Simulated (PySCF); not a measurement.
# SiHF (SMILES F[SiH]): levels of theory compared

Aim: a comparison of 6 runs (B2PLYP/STO-6G, M06-2X/STO-6G, MP2/STO-6G, NEVPT2(2,2)/STO-6G, CCSD(T)/STO-6G, FCI/STO-6G) of SiHF. Input form: a Python script.

Program for the calculation: PySCF 2.14.0.

9 further runs of the same task are left out: 9 set aside as unsound or not needed.

**1. The molecule**

SiHF has 3 atoms, charge 0, and is taken as a singlet. SMILES: `F[SiH]`. The Si2–H3 distance was set to 1.849 Å, away from the relaxed value.

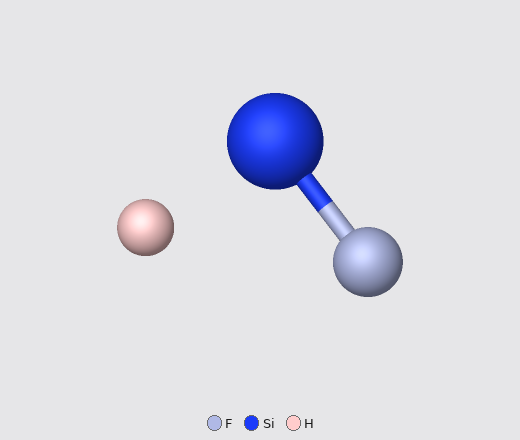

The structure, seen from a chosen angle (fluorine light blue, silicon blue, hydrogen pink).

**2. A single-point energy at B2PLYP/STO-6G (run 1)**

run.py reads:

```python
from pyscf import gto, dft, mp

mol = gto.M(
    atom='F -1.231338 0.294034 -0.650606; Si 0.045662 0.899034 0.125494; H 0.892400 -0.718600 0.415300',
    charge=0,
    max_memory=1860,
    verbose=4,
    basis='sto-6g',
)

mf = dft.RKS(mol, xc='0.53*HF + 0.47*B88, 0.73*LYP')
mf.conv_tol = 1e-10
mf.grids.level = 5
mf.kernel()
if not mf.converged:
    mf = mf.newton().run(mf.mo_coeff, mf.mo_occ)

pt = mp.MP2(mf, frozen=6).run()
e_final = mf.e_tot + 0.27 * pt.e_corr
print('PT2 part  %.8f' % (0.27 * pt.e_corr))
print('E = %.10f Eh' % e_final)
```

Started as:

```console
$ OMP_NUM_THREADS=1 python run.py
```

Output:

```text
PySCF version 2.14.0

[... 71 lines left out ...]
converged SCF energy = -387.991481945416
[... 1 line left out ...]
******** <class 'pyscf.mp.mp2.RMP2'> ********
nocc = 6, nmo = 9
frozen orbitals 6
E(RMP2) = -388.087838090307  E_corr = -0.0963561448909486
E(SCS-RMP2) = -388.093670575134  E_corr = -0.102188629717347
E_corr(same-spin) = -0.0155062432520664
E_corr(oppo-spin) = -0.0808499016388822
PT2 part  -0.02601616
E = -388.0174981045 Eh
```

Wall time 3.6 s (1 thread of Arm Neoverse N1, shared host); peak memory 0.17 GiB.

**3. A single-point energy at M06-2X/STO-6G (run 2)**

run.py reads:

```python
from pyscf import gto, dft

mol = gto.M(
    atom='''
F     -1.231338     0.294034    -0.650606
Si     0.045662     0.899034     0.125494
H      0.892400    -0.718600     0.415300
''',
    basis='sto-6g',
    verbose=3,
    spin=0,
    max_memory=1860,
)

calc0 = dft.RKS(mol, xc='m06-2x')
calc0.conv_tol = 1e-10
calc0.grids.level = 5
calc0.kernel()
if not calc0.converged:
    calc0 = calc0.newton().run(calc0.mo_coeff, calc0.mo_occ)

energy = calc0.e_tot
print(f'total energy: {energy:.8f} hartree')
```

Started as:

```console
$ OMP_NUM_THREADS=1 python run.py
```

Output:

```text
converged SCF energy = -388.204259664709
total energy: -388.20425966 hartree
```

Run time: 4.5 s. Hardware: 1 thread of Arm Neoverse N1, shared host; peak memory 0.17 GiB.

Runs 3 to 5 aren't shown in full; the table further down has their settings and results.

**4. A single-point energy at FCI/STO-6G (run 6)**

calc.py reads:

```python
from pyscf import gto, scf, mcscf
from pyscf import fci

mol = gto.Mole()
mol.atom = '''
F       -1.231338       0.294034      -0.650606
Si       0.045662       0.899034       0.125494
H        0.892400      -0.718600       0.415300
'''
mol.spin = 0
mol.max_memory = 1860
mol.basis = 'sto-6g'
mol.verbose = 3
mol.build()

mf = scf.RHF(mol)
mf.conv_tol = 1e-10
mf.kernel()
if not mf.converged:
    mf = mf.newton().run(mf.mo_coeff, mf.mo_occ)

cas = mcscf.CASCI(mf, mf.mo_coeff.shape[-1] - 6, (mol.nelec[0] - 6, mol.nelec[1] - 6))  # full CI above the frozen core
cas.fcisolver = fci.direct_spin0.FCI(mol)  # even spin states alone
cas.kernel()
print('<S^2> = %.4f' % cas.fcisolver.spin_square(cas.ci, cas.ncas, cas.nelecas)[0])
e_final = cas.e_tot
print('E = %.10f Eh' % e_final)
```

Started as:

```console
$ OMP_NUM_THREADS=1 python calc.py
```

Output:

```text
converged SCF energy = -387.338027866431
CASCI E = -387.425917405832  E(CI) = -39.4807951028627  S^2 = 0.0000000
<S^2> = 0.0000
E = -387.4259174058 Eh
```

Run time: 1.3 s. Hardware: 1 thread of Arm Neoverse N1, shared host; peak memory 0.12 GiB.

**5. The series**

```csv
run,level,frozen core orbitals,integration grid,energy (Eh),dipole moment (D) of the reference,HOMO energy (eV),LUMO energy (eV),wall time
1,B2PLYP/STO-6G,6,5,-388.017498,1.10,-4.26,3.39,3.6 s
2,M06-2X/STO-6G,–,5,-388.204260,1.06,-4.27,2.85,4.5 s
3,MP2/STO-6G,6,–,-387.398475,1.24,-6.11,6.03,1.2 s
4,"NEVPT2(2,2)/STO-6G",–,–,-387.412283,1.24,-6.11,6.03,1.4 s
5,CCSD(T)/STO-6G,6,–,-387.425323,1.24,-6.11,6.03,1.3 s
6,FCI/STO-6G,6,–,-387.425917,1.24,-6.11,6.03,1.3 s
```

**6. Outcome**

| quantity | value |
| --- | --- |
| run 6: total energy | -387.42592 Eh |
| run 6: dipole moment (Hartree–Fock density) | 1.24 D |
| run 6: HOMO energy (Hartree–Fock orbitals) | -6.11 eV |
| run 6: LUMO energy (Hartree–Fock orbitals) | 6.03 eV |
| run 6: HOMO–LUMO gap (Hartree–Fock orbitals) | 12.14 eV |
| run 6: correlation energy (6 core orbitals frozen) | -87.9 mEh |

In words: Against full CI in this basis: MP2 +27.4 mEh; CCSD(T) +0.6 mEh. Totals of different functionals can't be ranked against each other. In runs 1, 2, 3, 4, 5, 6 the basis is minimal, so the values are rough. All runs together took 13 s, the longest 4.5 s.
